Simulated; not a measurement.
Two G0W0 runs on GaS/GaS (GaSe type bilayer).

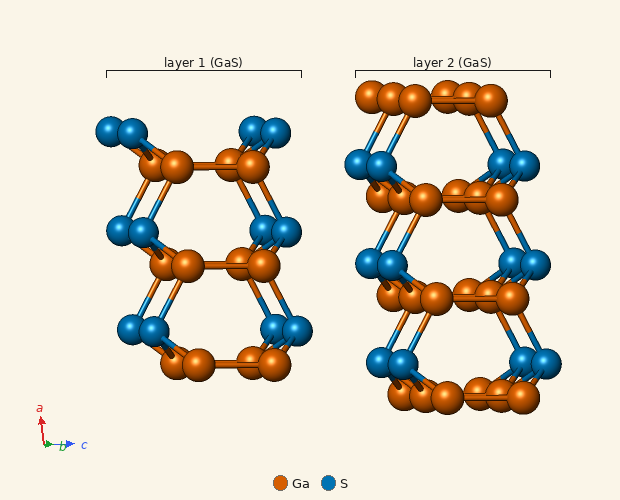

The structure (gallium orange, sulfur blue). 3×2×1 cells are drawn. Some periodic images of atoms are drawn too.

The cell holds 8 atoms: 4 Ga and 4 S. Cell: a = 3.593 Å, b = 3.593 Å, c = 47.900 Å, α = 90.0°, β = 90.0°, γ = 120.0°. Regions: layer 1 (GaS), 4 atoms (2 Ga and 2 S); layer 2 (GaS), 4 atoms (2 Ga and 2 S). Vacuum lies along c.

```xyz
8
Lattice="3.5934 0.0000 0.0000 -1.7967 3.1120 0.0000 0.0000 0.0000 47.9000" Properties=species:S:1:pos:R:3
Ga    0.0000    2.0747   21.3270
Ga    0.0000    2.0747   18.8777
S     1.7967    1.0373   22.4143
S     1.7967    1.0373   17.7864
Ga    0.0000    0.0000   29.0222
Ga    0.0000    0.0000   26.5728
S     0.0000    2.0747   30.1136
S     0.0000    2.0747   25.4861
```

The structure was relaxed with PBE-D3(BJ). The runs that relaxed it are not among those shown.

The first (start PBE, 6×6×1 mesh, 496 empty bands, screening to 55 eV, PAW set soft_1 files; 4 threads of Arm Neoverse N1, shared host) gave, on its mesh: starting gap 2.10 eV, G0W0 gap 3.06 eV, mean of 1 + 4πα/V (set by the cell height) 2.37, 19 min.

**Question.** The second changes empty bands from 496 to 199 and screening cutoff (eV) from 55.0 to 30. What does it give?

It gave: starting gap 2.10 eV, G0W0 gap 2.98 eV, mean of 1 + 4πα/V (set by the cell height) 2.38, 4.3 min. The G0W0 gap moves by −0.08 eV, +0.00 eV from the start and −0.08 eV from the correction. Σc changes by +0.27 eV at the valence top and +0.19 eV at the conduction bottom, and Σx − Vxc between them by +0.00 eV.

Limits: not at the basis limit; coarse mesh for a sheet; no spin-orbit coupling.

[Paths, hosts, dates, memory and timing lines, banners, echoed tables and standing remarks are left out of the program output.]

[Logs are printed without paths, hosts, clocks, repeated set-up lines and the standing remarks that a program may print on its own settings, such as how far it seeks lower states.]

[Runs of the session that timed out or met a known fault of the program may be left out.]

[Cells called generated may have been cut or substituted from an entry of the Crystallography Open Database or the Materials Project.]

[Hosts, paths, dates, database ids (printed as entryN), source tags and the programs' standing remarks are cut or masked in the printed files.]
